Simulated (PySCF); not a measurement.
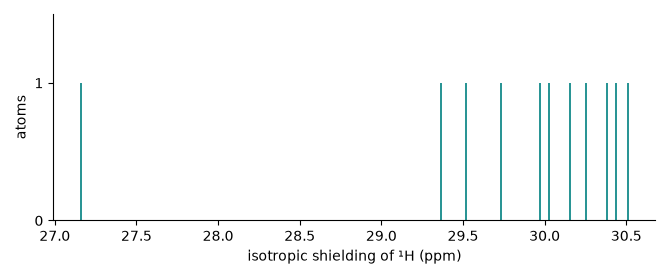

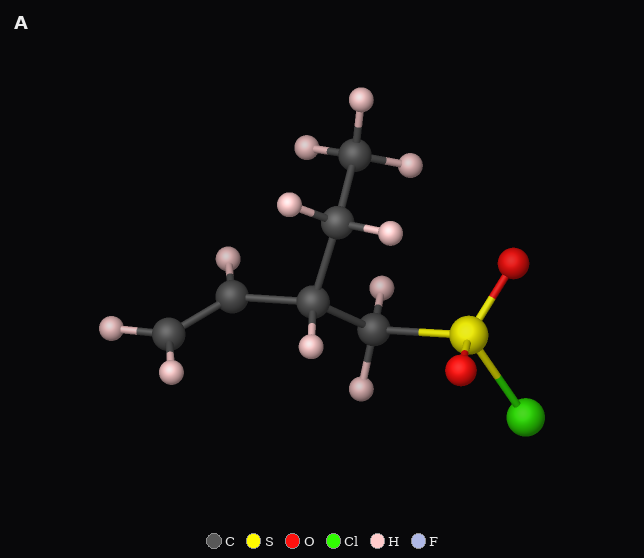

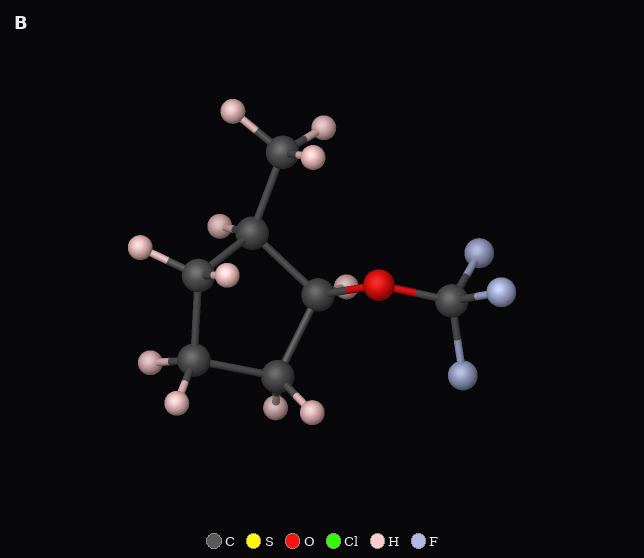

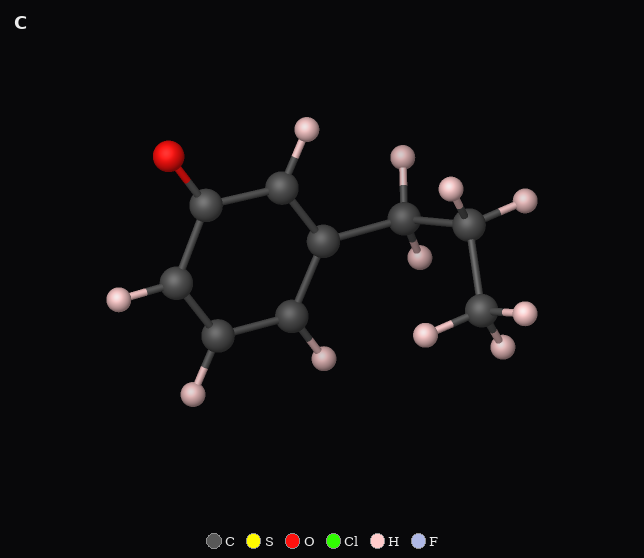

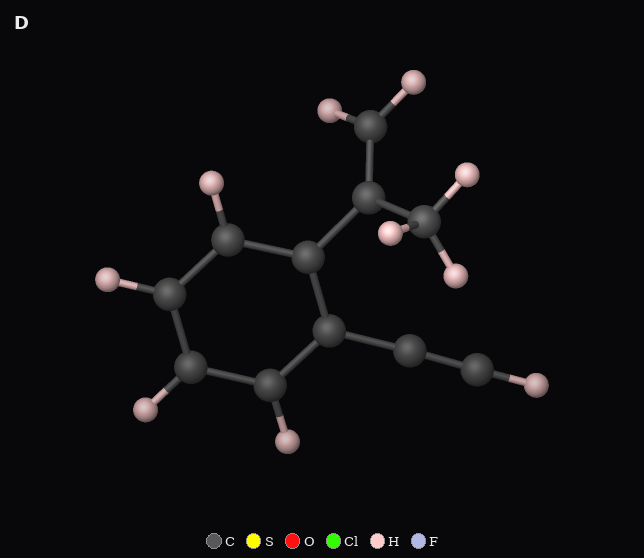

The sticks are computed shieldings of one of the molecules, for one fixed geometry (GFN2-xTB) with near-equal lines merged to their mean. Low shielding means a high chemical shift. Method: GIAO PBE0/pcSseg-1 NMR shielding, non-relativistic, gas phase (PySCF 2.14.0).

> Match the spectrum to a structure.

B, `C[C@@H]1CCC[C@@H]1OC(F)(F)F`. Its 11 H atoms give lines at 27.16, 29.37, 29.52, 29.73, 29.97, 30.03, 30.15, 30.26, 30.38, 30.44, 30.51 ppm.

Cost: 4 timed runs behind this (PBE0/pcSseg-1 NMR shielding; inputs of 21 to 22 atoms) took 38 to 88 s of wall time each, on one thread of Arm Neoverse V1 or Arm Neoverse V2. The hosts were shared, so the times are rough.
